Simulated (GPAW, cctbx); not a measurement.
# Where the spherical-atom model fails for CaF₂

CaF₂ in the cubic space group Fm3̄m, with a = 5.486 Å. X-ray intensities were simulated from a density by PBE in GPAW (a 550 eV cutoff and 6 × 6 × 6 k-points), with known thermal motion and noise (60,000 counts for the strongest reflection, and 1.5 % on top), and then refined in cctbx with spherical atoms, as is usual. The goodness of fit tells how far the misfit exceeds the noise, for three ranges of the data; d is the spacing of the reflecting planes.

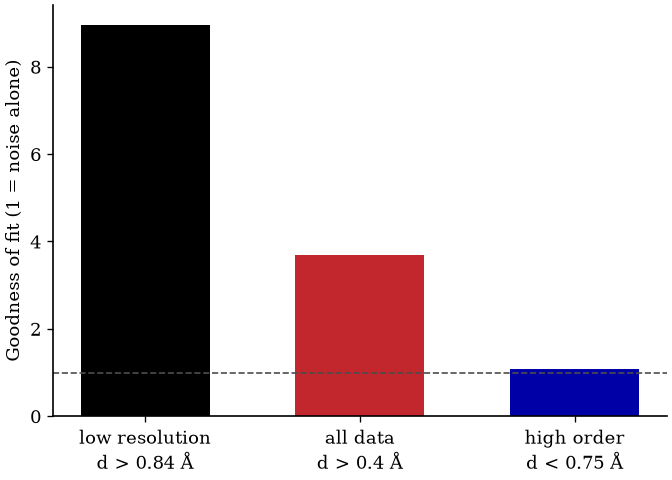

With the low-resolution data alone the goodness of fit is 9.0, with the high-order data 1.1. Electrons moved by bonding scatter mostly to low angles, and spherical atoms can't follow them there. In all three fits the displacement parameters stay within 5 % or three standard uncertainties of the true ones.

Wall times of the underlying runs (CaF2), on shared hosts:

| program | run | level | atoms | k-mesh | cutoff | hardware | runs | wall time |
| --- | --- | --- | --- | --- | --- | --- | --- | --- |
| GPAW | SCF and density | PBE | 3 | 6×6×6 | 550 eV | 4 MPI ranks of Arm Neoverse V2 | 1 | 4.7 s |
| cctbx | simulated reflections | – | – | – | – | 1 thread of Arm Neoverse V2 | 1 | 0.24 s |
| cctbx | refinement | – | – | – | – | 1 thread of Arm Neoverse V2 | 3 | 0.47 to 0.52 s each |

Each time is that of one step. Some steps read the files of earlier runs, which need not all be listed here.
